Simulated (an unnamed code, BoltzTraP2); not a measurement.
# Band extrema and thermoelectric coefficients of TiGe (invented, zincblende type)

How do electrons and holes move in TiGe (invented, zincblende type)? Find the band edges, their curvature and the transport coefficients against doping.

Calculated with the unnamed code; DFT LDA, scalar-relativistic, plane waves, PAW.

**1. Starting point**

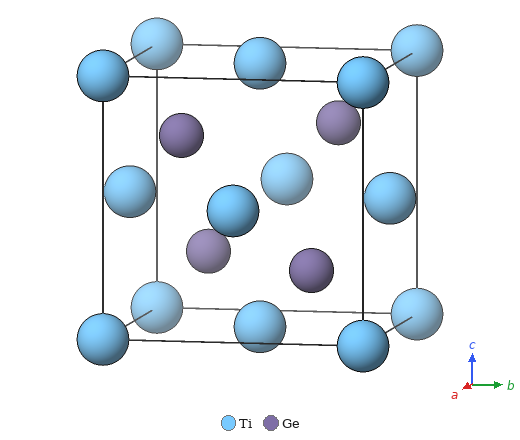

Start, viewed slightly off an axis; titanium blue, germanium purple. This picture shows the conventional cell, with its axes. Some periodic images of atoms are drawn too.

**2. A first look on a coarse mesh**

A cheap first run: it tells metal from semiconductor and sets the mesh and the occupations of what follows.

Input file input.yaml:

```yaml
crystal:
  lattice:
    - [0.0, 3.2678, 3.2678]
    - [3.2678, 0.0, 3.2678]
    - [3.2678, 3.2678, 0.0]
  atoms:
    - { symbol: Ti, position: [0.0, 0.0, 0.0] }
    - { symbol: Ge, position: [0.75, 0.75, 0.75] }
kpoints:
  mp_grid: { grid: [6, 6, 6] }
hamiltonian:
  xc: lda
scf:
  occupations: { method: gaussian, width: 0.1 }
output:
  forces: true
  stress: true
  eigenvalues: true
```

Run with:

```bash
dft run input.yaml --threads 2 --pin off --max-ram 5120MiB --backend cpu --events-out ev --progress --plain --runs-dir out
```

Numbers of over 12 decimals in the logs are rounded to 6 here.

Log:

```text
Engine: dft, aarch64-unknown-linux-gnu
Pseudopotentials: kind: paw
Pseudopotential: Ti, paw, valence charge 12, recommended cutoff 420 eV (normal), Ti.paw
Pseudopotential: Ge, paw, valence charge 14, recommended cutoff 420 eV (normal), Ge.paw
Functional definition: SPW92
  exchange = slater_x
  correlation = pw_c
Crystal: 2 atoms, lattice volume = 69.791 Å³
Basis set: ecut = 420 eV, 1363 PW (Γ)
Bands: 17, of which v1, the nominal top of the filled ones, is band 13 counted from 1 (12 counted from 0)
Symmetry: 24 space group operations
Space group: F-43m (ITA 216), of the structure as read, at distance tolerance 4.1e-5 Å
k-points: 16 of 216 (time reversal used)
Non-local potential: Ti, projectors of the file, l = 0: 3, l = 1: 2, l = 2: 3, l = 3: 1
Non-local potential: Ge, projectors of the file, l = 0: 2, l = 1: 2, l = 2: 3, l = 3: 1
PAW form: soft (Blöchl's): semilocal exchange-correlation on the pseudo side does not see the compensation charge
PAW frozen core: Ti, regenerated for the run's functional, and the local potential with it (the file was generated under x = pbe(κ = 0.804, μ = 0.219515), c = pbe(β = 0.066725))
PAW frozen core: Ge, regenerated for the run's functional, and the local potential with it (the file was generated under x = pbe(κ = 0.804, μ = 0.219515), c = pbe(β = 0.066725))
PAW one-centre angular grid: Ti, 590 points (default); XC on 64 Gauss nodes
PAW one-centre angular grid: Ge, 590 points (default); XC on 64 Gauss nodes
Initial density: superposition of atomic densities (neutral atoms: chi_scale 0, normalization atom), corrected by the library's trained network
Initial wavefunctions: pseudopotential atomic-orbital guess
Functional: x = slater, c = lda
SCF iter   1: F=—  HF=-6663.747922 eV  |F-HF|=—  |Δ(HF+E_count)|=         —  Δρ=4.86e-3  dr2=2.02e-2  ethr=1.77e-3  ⟨swp⟩=4.4  Hψ=1119  notcnv=0
preconditioner: auto → none  [insulator: Δε(μ)=0.458 eV  Ē_g=3.587 eV  σ=0.100 eV  W_gap=1.00  n_scr=14 (ndim 8)  ℏωp=12.6 eV  f_vac=0.050  D(μ)=0.01/eV (n_scr^D=0)  ε∞_Penn≈13.3]
SCF iter   2: F=—  HF=-6663.743126 eV  |F-HF|=—  |Δ(HF+E_count)|=   4.80e-3  Δρ=2.98e-3  dr2=1.14e-2  ethr=7.76e-5  ⟨swp⟩=1.9  Hψ=436  notcnv=0
SCF iter   3: F=—  HF=-6663.751787 eV  |F-HF|=—  |Δ(HF+E_count)|=   8.66e-3  Δρ=8.91e-3  dr2=8.95e-2  ethr=4.40e-5  ⟨swp⟩=2.0  Hψ=528  notcnv=0  recentre
SCF iter   4: F=—  HF=-6663.741806 eV  |F-HF|=—  |Δ(HF+E_count)|=   9.98e-3  Δρ=7.16e-4  dr2=2.11e-4  ethr=4.40e-5  ⟨swp⟩=2.1  Hψ=418  notcnv=0
SCF iter   5: F=—  HF=-6663.741831 eV  |F-HF|=—  |Δ(HF+E_count)|=   2.52e-5  Δρ=1.63e-4  dr2=1.86e-5  ethr=8.11e-7  ⟨swp⟩=2.5  Hψ=482  notcnv=0
SCF iter   6: F=—  HF=-6663.741824 eV  |F-HF|=—  |Δ(HF+E_count)|=   7.09e-6  Δρ=4.06e-5  dr2=1.56e-6  ethr=7.14e-8  ⟨swp⟩=2.0  Hψ=307  notcnv=0
SCF iter   7: F=-6663.741824 eV  HF=-6663.741824 eV  |F-HF|=3.87e-9  |Δ(HF+E_count)|=   7.94e-8  Δρ=4.73e-6  dr2=1.12e-8  ethr=3.85e-10  ⟨swp⟩=3.0  Hψ=902  notcnv=0
SCF 1 converged in 7 iterations: F = -6663.741824 eV  dr2 = 1.12e-8
  greatest PAW one-centre occupation: 0.999 electrons in one spin orbital (limit 2), on the Ti atom at site 0 (counted from 0), in its partial waves of l = 0
SCF converged after 7 iterations
Free energy (F): -6663.741824 eV
Harris-Foulkes:  -6663.741824 eV  (|F-HF|=3.87e-9)
Internal energy: -6663.741733 eV  (E = F + TS)
E sigma→0 (E₀):  -6663.741779 eV
Entropy (-TS):   -0.000091 eV (-0.046 meV/atom)
Fermi energy:    3.849341 eV
--- Per-component energies (eV) ---
  E_band       = -469.835234
  E_kinetic    = 373.739558
  E_local      = -4096.472525  (includes V_loc(G=0)·N_el)
  E_nonlocal   = 433.412000
  E_hartree    = 1742.177471
  E_xc         = -166.027882
  E_vxc        = -179.112234  (∫ρ·V_xc dr)
  E_paw        = -2938.688198  (= ΣΔE_a)
  E_vpaw       = -485.760491  (= ΣTr[D̂ρ^β])
  E_aug_tail   = 0.000368  (compensation charges beyond the density's cutoff)
  E_ewald      = -2014.116802
  E_core_change = 2.234277  (= ΣΔE_core)
  E_smearing   = -0.000091  (= −TS)
  E_closure    = 0.000000  (closes the sum)
  Σ components = -6663.741824   (vs F -6663.741824, Δ=0.00e0)
--- Forces (eV/Å), atoms counted from 1 ---
  atom   1  Ti    -0.00000000     0.00000000     0.00000000
  atom   2  Ge     0.00000000    -0.00000000    -0.00000000
  max |Σ_I F_I| component: 2.31e-16 eV/Å
--- Stress (GPa, compression-positive) ---
      -12.705207       0.000000      -0.000000
        0.000000     -12.705207       0.000000
       -0.000000       0.000000     -12.705207
  P = ⅓ Tr σ = -12.7052 GPa (-127.052 kbar)
--- Band table (eV; the first three rows and the last of 16) ---
  k-point 0: bands = [... 9 lower, -3.9586, 3.0710, 3.0710, 3.0710, 4.4190, 4.4190, 6.6262, 7.9139]
  k-point 1: bands = [... 9 lower, -3.8020, 2.7252, 3.1292, 3.1292, 4.4006, 4.4006, 6.2134, 7.5494]
  k-point 2: bands = [... 9 lower, -3.4461, 2.1130, 3.2207, 3.2207, 4.4438, 4.4438, 5.1147, 6.9393]
  k-point 15: bands = [... 9 lower, -2.9943, 2.1260, 3.0089, 3.6292, 4.0589, 4.4434, 4.6410, 5.0311]
```

The job ended after 1.1 s (2 threads of Arm Neoverse V2, shared host; peak memory 0.31 GiB; 2 s of CPU time).

This step gave:

- free energy: -6663.7418 eV
- pressure: -12.71 GPa
- energy per atom: -3331.8709 eV
- volume per atom: 34.90 Å³
- VBM k: 0, -0.5, -0.5
- CBM k: 0.1667, -0.5, -0.3333
- gap on the ground-state mesh: 0.4173 eV
- direct gap on the ground-state mesh: 0.4298 eV

The cell starts stretched (-12.7 GPa), and the mesh shows a gap of 0.42 eV.

**3. Rough relaxation**

The start is far from rest, so a rough relaxation on the coarse mesh comes first.

Changes to input.yaml since step 2:

```diff
@@ -18 +18,6 @@
   eigenvalues: true
+relax:
+  adjacent_minimum: "off"
+  f_tol: 0.05
+  max_steps: 80
+  cell: { stress_tol: 0.5 }
```

Log:

```text
[...]
Crystal: 2 atoms, lattice volume = 69.791 Å³
Basis set: ecut = 420 eV, 1363 PW (Γ)
Bands: 17, of which v1, the nominal top of the filled ones, is band 13 counted from 1 (12 counted from 0)
Symmetry: 24 space group operations
[...]
k-points: 16 of 216 (time reversal used)
[...]
SCF iter   1: F=—  HF=-6663.747922 eV  |F-HF|=—  |Δ(HF+E_count)|=         —  Δρ=4.86e-3  dr2=2.02e-2  ethr=1.77e-3  ⟨swp⟩=4.4  Hψ=1120  notcnv=0
[...]
SCF iter   7: F=-6663.741824 eV  HF=-6663.741824 eV  |F-HF|=3.79e-9  |Δ(HF+E_count)|=   7.93e-8  Δρ=4.73e-6  dr2=1.11e-8  ethr=3.85e-10  ⟨swp⟩=3.0  Hψ=900  notcnv=0
SCF 1 converged in 7 iterations: F = -6663.741824 eV  dr2 = 1.11e-8
[...]
relax step   1: F+E_penalty+E_count = -6663.74182429 eV  Δ(F+E_penalty+E_count) = +0.000e0 eV  max|allowed force component| = 1.874e-16 eV/Å  Δτ_max = 0.0000 Å  P = -12.705 GPa  Ω = 69.791 Å³  (7 SCF iters, dr2 threshold 1.00e-7 eV, accepted)
Crystal: 2 atoms, lattice volume = 60.073 Å³
Basis set: ecut = 420 eV, 1211 PW (Γ)
[...]
iter 1 solved again at ethr=7.61e-5 eV; its pass at ethr=3.10e-3 eV (dr2=1.98e-2 eV) is discarded
[...]
SCF iter   6: F=-6664.475932 eV  HF=-6664.475932 eV  |F-HF|=7.66e-10  |Δ(HF+E_count)|=   9.67e-9  Δρ=1.23e-6  dr2=7.73e-10  ethr=1.19e-10  ⟨swp⟩=2.0  Hψ=832  notcnv=0
SCF 2 converged in 6 iterations: F = -6664.475932 eV  dr2 = 7.73e-10
relax step   2: F+E_penalty+E_count = -6664.47593201 eV  Δ(F+E_penalty+E_count) = -7.341e-1 eV  max|allowed force component| = 1.850e-16 eV/Å  Δτ_max = 0.0000 Å  P = -11.045 GPa  Ω = 60.073 Å³  energy of the carried Pulay correction = +9.317e-4 eV  (6 SCF iters, dr2 threshold 2.00e-7 eV, accepted)
Crystal: 2 atoms, lattice volume = 51.302 Å³
Basis set: ecut = 420 eV, 965 PW (Γ)
[...]
SCF iter   6: F=-6664.967502 eV  HF=-6664.967502 eV  |F-HF|=4.42e-9  |Δ(HF+E_count)|=   1.24e-7  Δρ=2.54e-6  dr2=2.88e-9  ethr=6.14e-10  ⟨swp⟩=2.1  Hψ=933  notcnv=0
SCF 3 converged in 6 iterations: F = -6664.967502 eV  dr2 = 2.88e-9
relax step   3: F+E_penalty+E_count = -6664.96750168 eV  Δ(F+E_penalty+E_count) = -4.916e-1 eV  max|allowed force component| = 1.564e-16 eV/Å  Δτ_max = 0.0000 Å  P = -6.068 GPa  Ω = 51.302 Å³  energy of the carried Pulay correction = +1.902e-3 eV  (6 SCF iters, dr2 threshold 2.00e-7 eV, accepted)
[...]
relax step   4: F+E_penalty+E_count = -6665.04170597 eV  Δ(F+E_penalty+E_count) = -7.420e-2 eV  max|allowed force component| = 1.723e-16 eV/Å  Δτ_max = 0.0000 Å  P = +4.400 GPa  Ω = 43.591 Å³  energy of the carried Pulay correction = +2.878e-3 eV  (7 SCF iters, dr2 threshold 2.00e-7 eV, accepted)
[...]
relax step   5: F+E_penalty+E_count = -6665.07395345 eV  Δ(F+E_penalty+E_count) = -3.225e-2 eV  max|allowed force component| = 1.641e-16 eV/Å  Δτ_max = 0.0000 Å  P = -0.591 GPa  Ω = 46.531 Å³  energy of the carried Pulay correction = +2.491e-3 eV  (6 SCF iters, dr2 threshold 2.00e-7 eV, accepted)
[...]
relax step   6: F+E_penalty+E_count = -6665.07474213 eV  Δ(F+E_penalty+E_count) = -7.887e-4 eV  max|allowed force component| = 1.099e-16 eV/Å  Δτ_max = 0.0000 Å  P = -0.014 GPa  Ω = 46.142 Å³  energy of the carried Pulay correction = +2.541e-3 eV  (6 SCF iters, dr2 threshold 2.00e-7 eV, accepted)
[...]
SCF iter   6: F=-6665.073135 eV  HF=-6665.073135 eV  |F-HF|=0.00e0  |Δ(HF+E_count)|=  3.64e-12  Δρ=5.46e-8  dr2=8.78e-13  ethr=1.00e-12  ⟨swp⟩=2.0  Hψ=818  notcnv=0
SCF 7 converged in 6 iterations: F = -6665.073135 eV  dr2 = 8.78e-13
relax step   7: F+E_penalty+E_count = -6665.07313538 eV  Δ(F+E_penalty+E_count) = +1.607e-3 eV  max|allowed force component| = 1.457e-16 eV/Å  Δτ_max = 0.0000 Å  P = -0.030 GPa  Ω = 46.142 Å³  stress off target by 2.98e-2 GPa  SCF on the basis re-selected at this cell (its energy is not comparable with the rows above)  (6 SCF iters)
basis re-selected at this cell: Δ(F+E_penalty+E_count) = +1.607e-3 eV, ΔP = -0.016 GPa vs the last step (what re-selecting the basis moved, of the pressure what is left beyond the Pulay correction that the steps carried, after the strain that the cell walked since its last selection, with what the two solves' SCF thresholds leave and, on support functions, any second-order correction that the steps lacked; it is no measure of the basis error at this ecutwfc). The dense FFT grid was sized anew with the basis: this SCF ran on 27×27×27 points, the steps before it on 32×32×32, so part of this shift can come from that change (see relax.cell in the input reference). [rest of the remark cut]
SCF converged after 6 iterations
Free energy (F): -6665.073135 eV
[...]
Internal energy: -6665.070567 eV  (E = F + TS)
E sigma→0 (E₀):  -6665.071851 eV
Entropy (-TS):   -0.002568 eV (-1.284 meV/atom)
Fermi energy:    7.711051 eV
[...]
--- Stress (GPa, compression-positive) ---
       -0.029786       0.000000      -0.000000
        0.000000      -0.029786       0.000000
       -0.000000       0.000000      -0.029786
  P = ⅓ Tr σ = -0.0298 GPa (-0.298 kbar)
--- Band table (eV; the first three rows and the last of 16) ---
  k-point 0: bands = [... 9 lower, -1.2928, 6.5693, 6.5693, 6.5693, 8.6969, 8.6969, 12.8127, 14.2728]
  k-point 1: bands = [... 9 lower, -1.0067, 6.1331, 6.6735, 6.6735, 8.6462, 8.6462, 12.0197, 13.6659]
  k-point 2: bands = [... 9 lower, -0.3240, 5.3223, 6.8198, 6.8198, 8.7369, 8.7369, 10.0322, 12.6471]
  k-point 15: bands = [... 9 lower, 0.5974, 5.2588, 6.7315, 7.4777, 7.8318, 8.8239, 9.2263, 9.8009]
--- Relaxed structure (6 steps of the walk, 6 accepted, 1 SCFs on fresh bases) ---
  F+E_penalty+E_count = -6665.07313538 eV   max|allowed force component| = 1.457e-16 eV/Å   (the final SCF, on the basis selected at the relaxed cell)
  cell:  # Å, volume = 46.1419 Å³
    - [0, 2.846787, 2.846787]
    - [2.846787, 0, 2.846787]
    - [2.846787, 2.846787, 0]
  atoms:
    - { symbol: Ti, position: [0, 0, 0] }
    - { symbol: Ge, position: [0.750000, 0.750000, 0.750000] }
```

Elapsed: 7.5 s, on 2 threads; peak memory 0.33 GiB; 14 s of CPU time.

Relaxation path:

| step | energy less that of the first step (eV) | largest force component (eV/Å) | pressure (GPa) | volume (Å³) |
| --- | --- | --- | --- | --- |
| 1 | 0.0000 | 0.0000 | -12.71 | 69.79 |
| 2 | -0.7341 | 0.0000 | -11.04 | 60.07 |
| 3 | -1.2257 | 0.0000 | -6.07 | 51.30 |
| 4 | -1.2999 | 0.0000 | 4.40 | 43.59 |
| 5 | -1.3321 | 0.0000 | -0.59 | 46.53 |
| 6 | -1.3329 | 0.0000 | -0.01 | 46.14 |
| 7* | -1.3313 | 0.0000 | -0.03 | 46.14 |

Relaxation steps marked * repeat the geometry before them on a plane-wave basis chosen anew for their cell, so energy and pressure can jump there.

The run keeps the 24 symmetry operations that it works with, so distortions that break them were not tested.

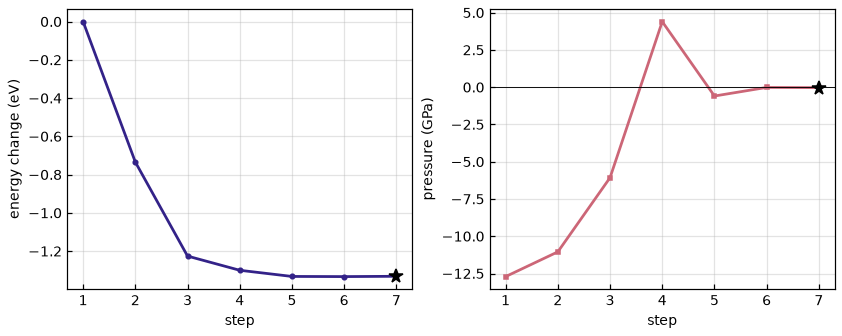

Energy and pressure along the relaxation. Stars mark steps on a basis chosen anew.

| cell as run | before | after | change |
| --- | --- | --- | --- |
| a (Å) | 4.621 | 4.026 | -12.9 % |
| b (Å) | 4.621 | 4.026 | -12.9 % |
| c (Å) | 4.621 | 4.026 | -12.9 % |
| volume (Å³/atom) | 34.90 | 23.07 | -33.9 % |

The relaxed structure:

```cif
data_structure
_symmetry_space_group_name_H-M 'P 1'
_symmetry_Int_Tables_number 1
_cell_length_a 4.0260
_cell_length_b 4.0260
_cell_length_c 4.0260
_cell_angle_alpha 60.000
_cell_angle_beta 60.000
_cell_angle_gamma 60.000
_cell_volume 46.14
loop_
_atom_site_label
_atom_site_type_symbol
_atom_site_fract_x
_atom_site_fract_y
_atom_site_fract_z
_atom_site_occupancy
Ti1 Ti 0.00000 0.00000 0.00000 1
Ge2 Ge 0.75000 0.75000 0.75000 1
```

This step gave:

```yaml
free_energy: -6665.0731 eV
energy_at_zero_smearing: -6665.0719 eV
smearing_term_ts: 0.002568 eV
pressure: -0.02979 GPa
energy_per_atom: -3332.5359 eV
volume_per_atom: 23.07 Å³
cbm_k: 0, -0.5, -0.5
gap_on_the_ground_state_mesh: 0.1032 eV
direct_gap_on_the_ground_state_mesh: 0.1032 eV
```

The relaxation ends with a pressure of -0.03 GPa.

(Part 1 of 3 ends here.)

[Launcher and loader lines and one remark on files are left out of these logs.]

[Logs are printed without paths, hosts, clocks, repeated set-up lines and the standing remarks that a program may print on its own settings, such as how far it seeks lower states.]

[Hosts, paths, dates, database ids (printed as entryN), source tags and the programs' standing remarks are cut or masked in the printed files.]
